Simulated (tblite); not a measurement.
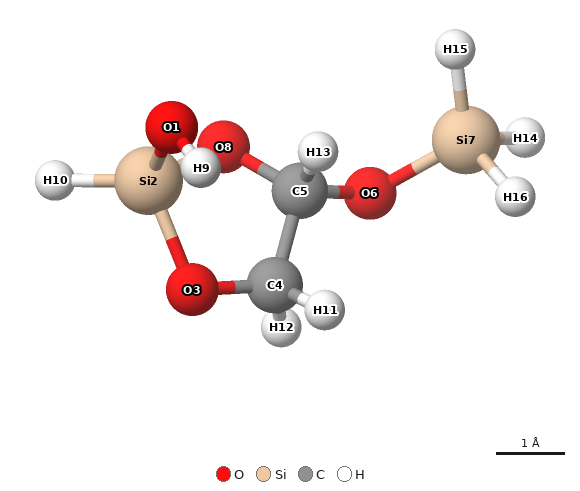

C₂H₈O₄Si₂, before the relaxation. A ball-and-stick model, seen at a tilt.

These are results of tblite 0.8.0, GFN2-xTB geometry optimisation, gas phase, not measurements.

```xyz
16

O    -1.9320    1.9863   -0.2540
Si   -2.1146    0.3302   -0.5619
O    -2.0669   -0.4470    1.0033
C    -0.7769   -0.8525    1.1355
C     0.0805   -0.2893    0.0659
O     1.2488   -0.9981    0.0494
Si    2.6845   -0.1414    0.2530
O    -0.6214   -0.3600   -1.1443
H    -1.8972    2.2044    0.7216
H    -3.2743   -0.0492   -1.3370
H    -0.4101   -0.4256    2.1066
H    -0.6410   -1.9698    1.1526
H     0.2703    0.8017    0.2163
H     3.8056   -1.0807   -0.0583
H     2.8036    1.0979   -0.5229
H     2.8336    0.2021    1.6978
```

**Predict the outcome.**

Over 201 geometry steps the energy falls by 137.9 kJ/mol. The atom that moves furthest after the best rigid fit is H10 (2.27 Å). Largest moves by element: H 2.27 Å, O 2.14 Å, C 1.17 Å, Si 0.77 Å. Near-neighbour distances that change, for instance: Si2–O3 1.748 → 1.636 Å, Si2–O8 1.745 → 1.647 Å, O1–Si2 1.694 → 1.606 Å, C4–C5 1.482 → 1.552 Å. Bond angles that change, for instance: Si2–O8–C5 96.9° → 111.1°, O1–Si2–H10 116.1° → 104.4°, O6–Si7–H14 107.1° → 96.8°. Among other motions, torsion angles change about C5–O6 by about 95°, C5–O8 by about 70°, Si2–O8 by about 65°.

Final geometry:

```xyz
16

O    -2.4342    1.8668   -0.6083
Si   -1.4143    0.6333   -0.4793
O    -1.9452   -0.6302    0.4142
C    -0.9628   -1.1017    1.2834
C     0.2581   -0.1468    1.2112
O     1.3229   -0.8178    0.6604
Si    2.4230   -0.1725   -0.3593
O    -0.1025    0.9577    0.4631
H    -2.8025    2.3111    0.1537
H    -1.0903    0.2924   -1.8446
H    -1.3771   -1.1481    2.2937
H    -0.6358   -2.0980    0.9739
H     0.5515    0.2083    2.2126
H     3.2892   -1.3406   -0.4384
H     1.8400    0.1983   -1.6485
H     3.0725    0.9969    0.2357
```

The end point in the same view:

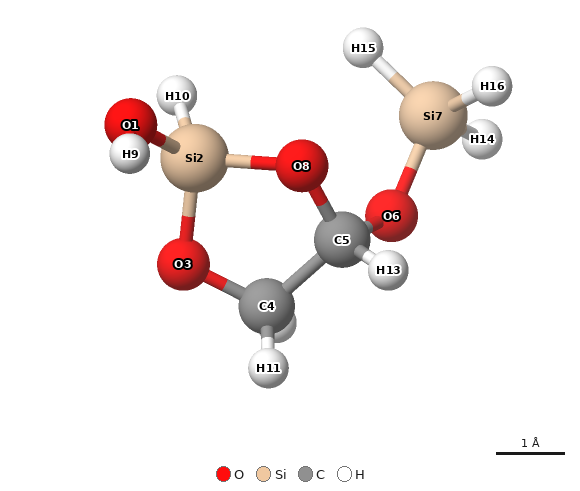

The GFN2-xTB geometry optimisation behind this (16 atoms in its input) took 2.7 s on one thread of Arm Neoverse N1, with a peak memory of 0.18 GiB. The host was shared with other jobs.
